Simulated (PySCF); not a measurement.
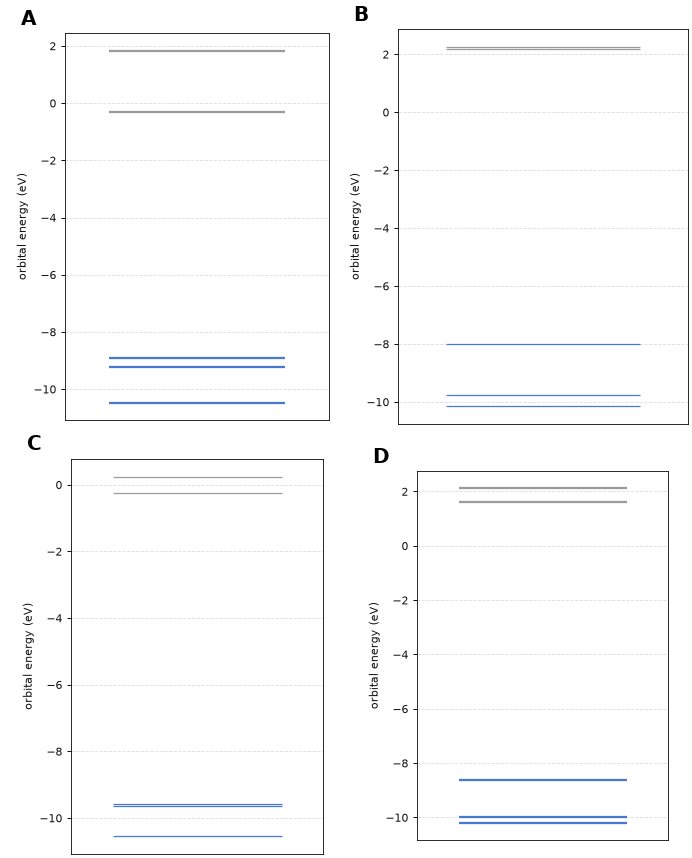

Kohn-Sham orbital energies near the frontier, ωB97X-D/def2-SVPD in PySCF, at a GFN2-xTB geometry (no frequency check), isolated molecule; empty levels in grey, levels within 0.03 eV side by side.

Question: Assign the panels.
1. C₃H₉BOSi, SMILES CBO[C@@H]1C[SiH2]1
2. C₄H₁₀OSi, SMILES CO[C@@H]1C[Si@H]1C
3. C₅H₆BClS, SMILES Cc1csc(BCl)c1
4. C₄H₈BGa, SMILES BC#[C][Ga]([CH3])[CH3], singlet

Answer: A: 3 (HOMO −8.92 eV, LUMO −0.33 eV)
B: 2 (HOMO −7.99 eV, LUMO 2.17 eV)
C: 4 (HOMO −9.57 eV, LUMO −0.25 eV)
D: 1 (HOMO −8.61 eV, LUMO 1.61 eV)

Limits of at least one run: empty levels above zero depend strongly on the basis; one conformer of a flexible molecule; the tight-binding geometry is rougher than a DFT one and adds to the error.

Run times: 4 timed runs behind this (TDDFT wB97X-D/def2-SVPD; inputs of 14 to 16 atoms) took 58 s to 1.7 min of wall time each, on one thread of Intel Xeon at 2.5 GHz or Intel Xeon at 2.7 GHz. The hosts were shared, so the times are rough.
